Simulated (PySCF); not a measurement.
**Excited-state calculation of C$_{6}$H$_{7}$N**

- system: C$_{6}$H$_{7}$N
- method: TDDFT KT2/def2-SVPD, vertical, gas phase, core orbitals frozen in the response (PySCF 2.14.0)

The geometry comes from this level: GFN2-xTB. It belongs to a series of runs on one base structure; here: KT2/def2-SVPD; 1 states.

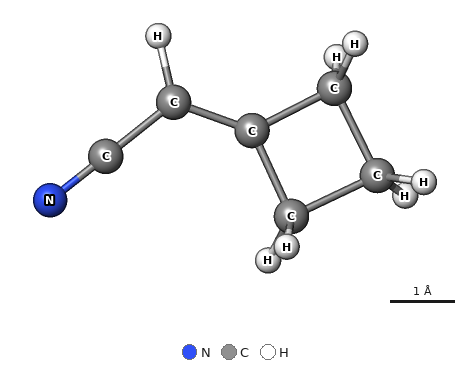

**Figure 1.** The structure (ball-and-stick view, seen at a tilt).

Input:
```
{"job": {"kind": "uv", "xc": "KT2", "basis": "def2-SVPD", "nstates": 1, "ntriplets": 5, "tda": false}, "charge": 0, "multiplicity": 1}
N      3.401229     0.493065    -1.337598
C      2.617977     0.059478    -0.619495
C      1.663113    -0.474622     0.263573
C      0.366915    -0.186980     0.165067
C     -0.435843     0.668797    -0.767501
C     -1.704658     0.263822     0.007722
C     -0.842508    -0.602128     0.947035
H      2.043120    -1.135814     1.031642
H     -0.183976     1.728318    -0.730588
H     -0.400961     0.350099    -1.809002
H     -2.428097    -0.296733    -0.579123
H     -2.212084     1.089418     0.500503
H     -1.052387    -1.671113     0.915491
H     -0.832518    -0.286082     1.990107
```

The first line tells a small driver script what to run in PySCF; the rest is the geometry in Å.

Run as:
```bash
OMP_NUM_THREADS=1 python <driver script> task.json out
```

What the program printed:
```
coarse grid: 11920 points
cycle   1  E = -292.3209572212  dE =  8.293e-01  |g| = 5.183e-01  |ddm| = 8.231e+00
cycle   2  E = -292.0802505750  dE =  2.407e-01  |g| = 1.105e+00  |ddm| = 2.909e+00
cycle   3  E = -292.3655306404  dE = -2.853e-01  |g| = 3.471e-01  |ddm| = 1.950e+00
cycle   4  E = -292.3956065041  dE = -3.008e-02  |g| = 4.911e-02  |ddm| = 5.921e-01
cycle   5  E = -292.3959327865  dE = -3.263e-04  |g| = 3.170e-02  |ddm| = 2.164e-01
cycle   6  E = -292.3961813870  dE = -2.486e-04  |g| = 1.254e-02  |ddm| = 8.236e-02
cycle   7  E = -292.3962268675  dE = -4.548e-05  |g| = 2.072e-03  |ddm| = 2.644e-02
cycle   8  E = -292.3962280321  dE = -1.165e-06  |g| = 3.439e-04  |ddm| = 6.070e-03
final grid: 115848 points
cycle   9  E = -292.3850427235  dE = -1.135e-04  |g| = 1.419e-02  |ddm| = 5.122e-01
cycle  10  E = -292.3849952945  dE =  4.743e-05  |g| = 1.925e-02  |ddm| = 7.677e-02
cycle  11  E = -292.3850907876  dE = -9.549e-05  |g| = 5.279e-03  |ddm| = 4.882e-02
cycle  12  E = -292.3850982574  dE = -7.470e-06  |g| = 1.431e-03  |ddm| = 1.194e-02
cycle  13  E = -292.3850986901  dE = -4.327e-07  |g| = 6.223e-04  |ddm| = 2.858e-03
cycle  14  E = -292.3850987841  dE = -9.396e-08  |g| = 1.255e-04  |ddm| = 1.017e-03
cycle  15  E = -292.3850987877  dE = -3.639e-09  |g| = 3.592e-05  |ddm| = 2.980e-04
cycle  16  E = -292.3850987881  dE = -3.587e-10  |g| = 5.984e-06  |ddm| = 9.250e-05
```

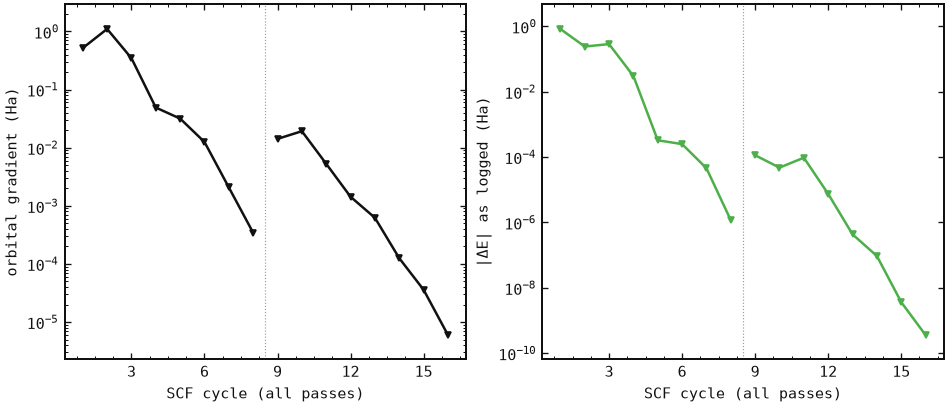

**Figure 2.** Convergence of the self-consistent field: orbital gradient and size of the energy change against the SCF cycle. The dotted line marks the change from a coarse to the final integration grid. The first 8 cycles use a coarse grid, the final grid takes over at cycle 9, and the field converges after 16 cycles in all.

```
converged SCF energy = -292.3850987881

Static polarisability (au): isotropic 77.712, principal 53.088 70.458 109.588

Singlet excitations
state   eV       nm        f      main configurations
  1   5.5229    224.5   0.35665   H->L 0.92

Triplet excitations (Tamm-Dancoff, eV): 3.5046 5.5264 5.7638 6.0303 6.0367
```

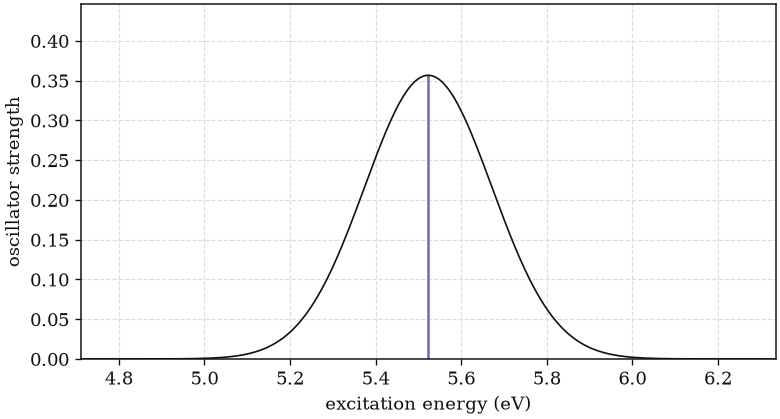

**Figure 3.** Computed excitations as sticks (degenerate states added up, dark ones marked on the axis), with a Gaussian envelope of 0.35 eV full width at half maximum, scaled to the tallest. Of the 1 states the lowest lies at 5.52 eV (f = 0.357); the strongest line is at 5.52 eV, or 224 nm (f = 0.357).

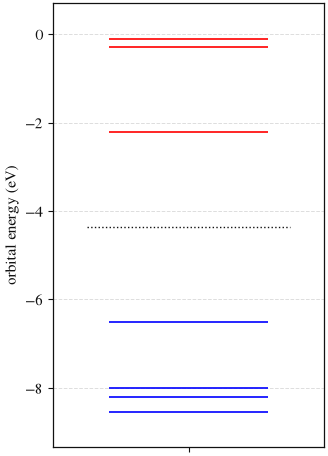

**Figure 4.** Orbital energies near the frontier; the dotted line parts filled from empty levels, and levels within 0.02 eV of each other stand side by side. Highest filled −6.50 eV, lowest empty −2.21 eV, 4.29 eV apart.

Key numbers:

| quantity | value |
| --- | --- |
| outcome | converged |
| total energy | −292.385099 hartree |
| HOMO | −6.50 eV |
| LUMO | −2.21 eV |
| dipole moment | 4.83 D |
| mean polarisability | 77.71 a.u. |
| lowest singlet excitation | 5.52 eV |
| hardware | 1 CPU thread, shared host |
| wall time | 24 s |
| peak memory | 0.6 GiB |

Remarks:

Settings chosen away from the usual ones: KT2/def2-SVPD; 1 states.

Hardware used: one thread of AMD EPYC 9R14. The machine was shared with other jobs.
